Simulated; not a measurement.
# Relaxation around P on the C site in C

P on the C site in C, a crystal with space group Fd3̄m: charge state −1, in a supercell of 128 atoms. The atoms were relaxed with PBEsol.

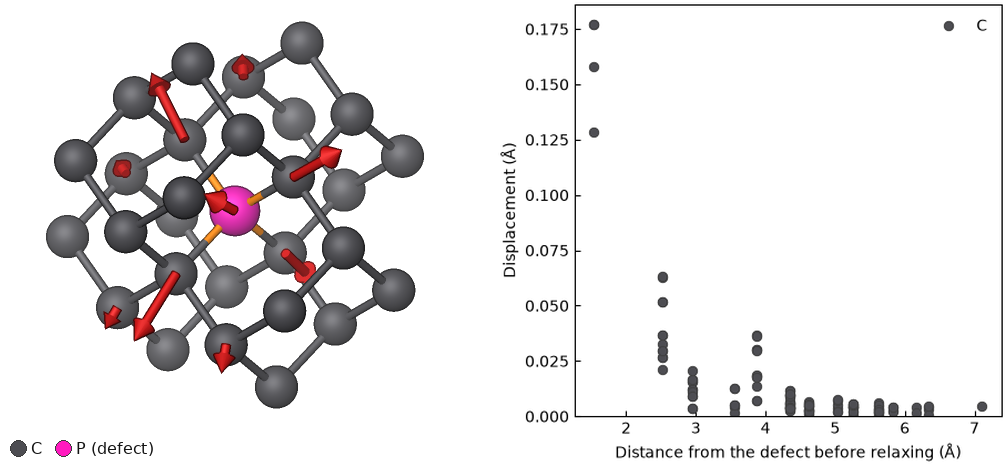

Left: the surroundings of the defect before relaxing, with arrows 8 times as long as the displacements. Right: how far each other atom moves.

The nearest neighbours of the P atom are four C. Their distance from it grows from 1.54 to 1.70 Å on average. They don't all do so alike: afterwards they lie between 1.68 and 1.76 Å away. The largest displacement of another atom is 0.18 Å; beyond 5.0 Å, half the shortest distance between a defect and its periodic image, no atom moves by more than 0.01 Å.

The run (relaxation of atoms, PBEsol, PC127, 128 atoms, charge -1, k-mesh 1×1×1, cutoff 420 eV) took 2.5 min on 4 threads of Arm Neoverse V2, shared host.
